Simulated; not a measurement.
# GeH$_{2}$O: what the fields show

Input

```
crystal:
  periodic: [false, false, false]
  atoms:
    - symbol: Ge
      position_ang: [0.108140, -0.955308, -1.057797]
    - symbol: O
      position_ang: [-1.212040, 0.228254, -1.420149]
    - symbol: H
      position_ang: [0.211301, -0.593708, 0.533806]
    - symbol: H
      position_ang: [-1.485751, 0.724403, -0.632720]
basis:
  gaussian: {orbitals: def2-TZVPD}
hamiltonian: {xc: pbe0}
output: {forces: true, orbitals: {seedname: orbitals}}
```

Launched as:

```sh
dft run input.yaml --threads 1 --pin off --max-ram 2610MiB --events-out events.jsonl --progress --plain --runs-dir runs
```

Geometry: B3LYP/6-31G*.

These are results of isolated molecule in a Gaussian basis; Kohn-Sham density functional theory, functional PBE0, not measurements.

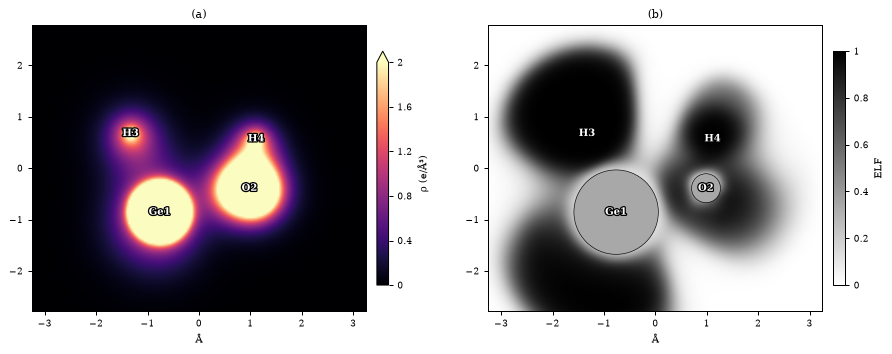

Figure 1. (a) electron density; (b) electron localisation function on the molecular plane. Grey discs cover the atomic cores in the ELF map.

Describe what can be read from this map.

The plane passes through Ge, O and H nuclei. Ge–O (1.81 Å): ρ is about 0.92 e/Å³ halfway; the ELF peaks at about 0.85 in the valence shell of O, 0.6 Å from its nucleus, and is about 0.35 at the midpoint. O–H (0.97 Å): the density is about 3.7 e/Å³ at the midpoint; the ELF climbs to about 1 towards the hydrogen, as it does in any bond to H; an ordinary covalent bond to hydrogen. Ge–H (1.64 Å): the density is about 0.87 e/Å³ at the midpoint; the ELF climbs to about 1 towards the hydrogen. The ELF also peaks beside O2, away from the bonds: lone-pair regions.

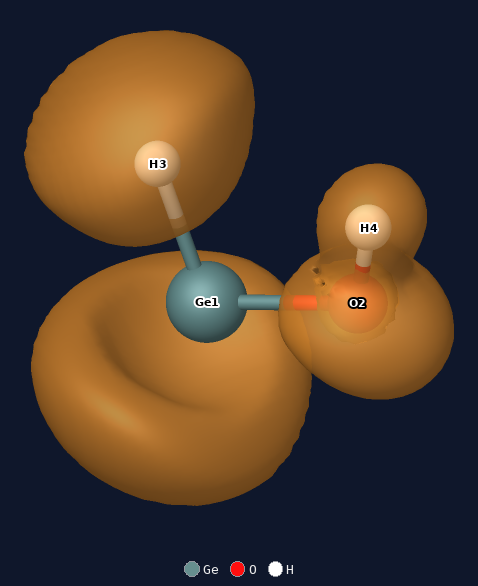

Figure 2. Isosurface of the electron localisation function at 0.75 (orange), seen at a tilt. Core shells and regions of very low density are left out.

What do the ELF domains correspond to?

The ELF exceeds this value in one region around a hydrogen nucleus, one lobe on Ge, pointing away from the bonds (lone pairs) and one joined region spread over several atoms (H, O), in which their bonds and any lone pairs are merged.

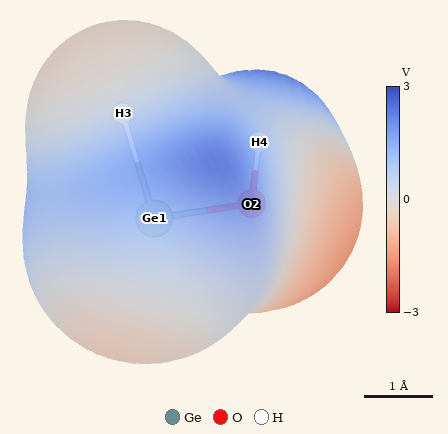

Figure 3. The molecular electrostatic potential painted on the density surface at 0.002 e/bohr³, seen at a tilt; red is negative and blue positive.

Which sites attract a positive test charge, and which a negative one?

A positive charge is drawn to the negative regions and a negative charge to the positive ones. The most negative region (about −1.5 V) lies over O2, the most positive (about +2.4 V) over H4. O2 is a likely acceptor of a hydrogen bond.

What dipole moment does the calculation give?

Its dipole moment is 1.20 D.

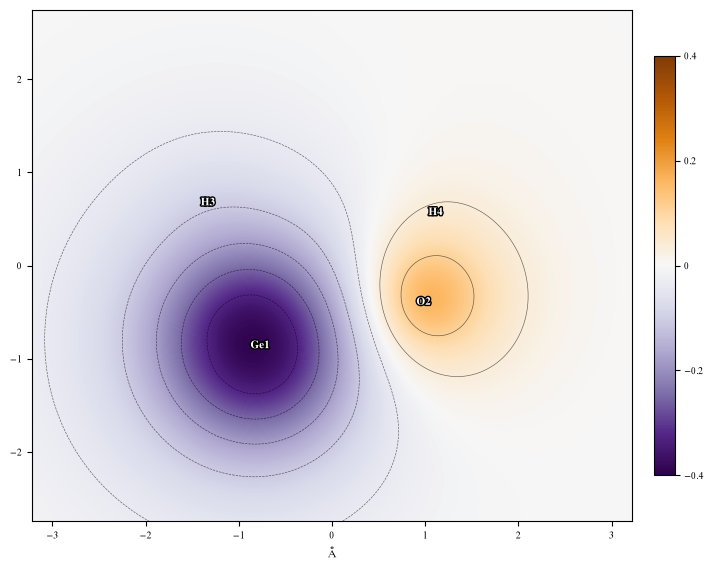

Figure 4. The LUMO on a plane 0.8 Å above the molecular plane (values in Å⁻³ᐟ²; the overall sign is arbitrary).

Where does this orbital lie, and at what energy?

It lies mainly on Ge1 (about 85 %) and O2 (about 10 %); it changes sign across the molecular plane (π type). Its energy is −2.38 eV.

Timing: the run behind this (4 atoms in its input) took 7.5 s of wall time on one thread of AMD EPYC (Zen 3). The host was shared with other jobs. The program was a development build.
